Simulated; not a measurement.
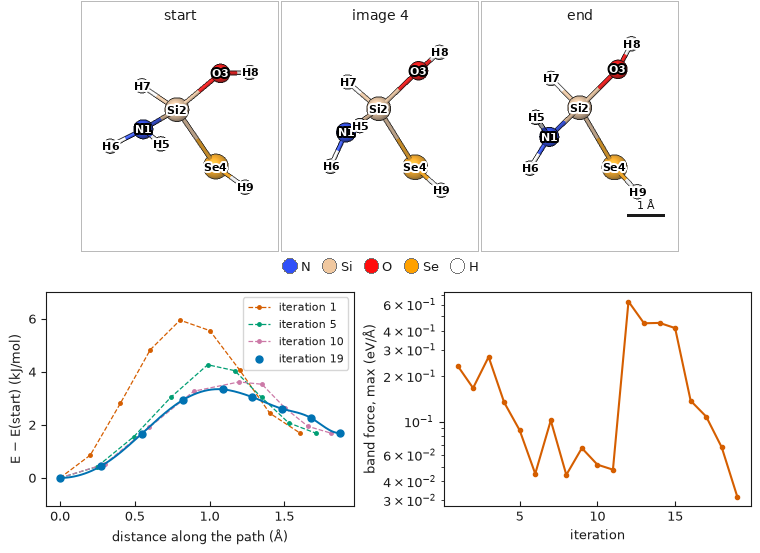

A search for the minimum-energy path of SiNH$_{5}$SeO by the nudged elastic band. Images are numbered from 0 (start) to 8 (end). The plot follows the band through its iterations. A ball-and-stick model, seen at a tilt.

Computed with RKS PBE/def2-SVP. Settings: 7 movable images; climbing image; force threshold 0.05 eV/Å; iteration limit 60; starting path by image-dependent pair potential.

Did the band converge, and can the barrier be trusted?

Answer. The result is final at these settings. The band converged in 19 iterations. The largest component of the band force went from 0.24 to 0.032 eV/Å. The climbing image converged on the top of the path. Its vibrational analysis gives one imaginary mode (139i cm⁻¹), as a transition state must have. So low a barrier is close to what the force threshold can resolve. The first iteration put the highest image at 5.95 kJ/mol. The energy climbs by 3.34 kJ/mol to image 4 and then falls by 1.65 kJ/mol, so the end point sits at +1.69 kJ/mol.

Wall-clock times: PBE/def2-SVP vibrational analysis, 41 s; PBE/def2-SVP path search (9 atoms), 2.6 min. They ran on 2 threads of Intel Xeon Platinum 8488C (Sapphire Rapids). Each time covers all that its run computed. The hosts were shared, and the program was a development build.
